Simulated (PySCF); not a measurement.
# Single-point calculation of SiH2Cl2O2

The run: single-point calculation of SiH2Cl2O2, SMILES O[Si](O)(Cl)Cl. Method and program: PBE0/def2-TZVPP, RKS, dispersion D4 (PySCF 2.14.0).

The geometry was optimised with PBE0-D4/def2-TZVP.

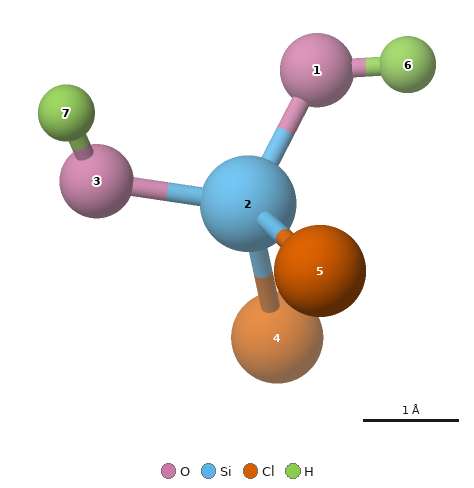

Fig. 1: The input geometry (ball-and-stick view, seen at a tilt; atoms are numbered from 1 in the order of the input).

### Key numbers

```csv
quantity,value
outcome,converged
total energy,−1361.297842 hartree
dispersion energy,−0.006843 hartree
basis functions,216
HOMO,−9.15 eV
LUMO,0.26 eV
dipole moment,2.02 D
hardware,"1 thread of Arm Neoverse V1, 24 GiB of memory available, shared host"
wall time,51 s
peak memory,0.83 GiB
```

### The input (calc.py)
```python
from pyscf import gto, dft

mol = gto.M(
    atom='''
O       -0.889409       0.334804       1.047542
Si      -0.025357      -0.055729      -0.268173
O        1.109074      -1.127804       0.146550
Cl      -1.157680      -0.934277      -1.700020
Cl       0.785002       1.645280      -1.059073
H       -1.480884       1.087689       0.998544
H        1.670509      -0.916861       0.895266
''',
    basis='def2-tzvpp',
    verbose=3,
    max_memory=1860,
    spin=0,
    charge=0,
)

mf = dft.RKS(mol)
mf.xc = 'pbe0'
mf = mf.density_fit(auxbasis='def2-universal-jkfit')
mf.disp = 'd4'
mf.conv_tol = 1e-10
mf.grids.level = 4
mf.kernel()
if not mf.converged:
    mf = mf.newton().run(mf.mo_coeff, mf.mo_occ)

e_final = mf.e_tot
print('E(%s) = %.9f' % ('PBE0', e_final))
```

Run as:
```bash
OMP_NUM_THREADS=1 python calc.py
```

### Output
```
[file] SyntaxWarning: invalid escape sequence '\W'
  S = {(paw_set(r)[0], bool(re.search(r"spin_orbit\W+true|paw_fr", str((r.get("files") or {}).get("input") or "")) or re.search("(?i)spin.orbit\W+(value\W+)?(true|yes)|value\W+spin-orbit", json.dumps(r.get("inputs"), default=str)))) for r in records}
converged SCF energy = -1361.29784153328
E(PBE0) = -1361.297841533
```

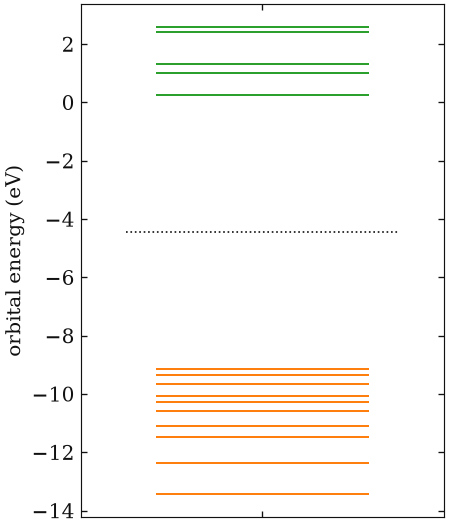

Fig. 2: Orbital energies near the frontier; the dotted line parts filled from empty levels, and levels within 0.02 eV of each other stand side by side. Highest filled −9.15 eV, lowest empty 0.26 eV, 9.41 eV apart.
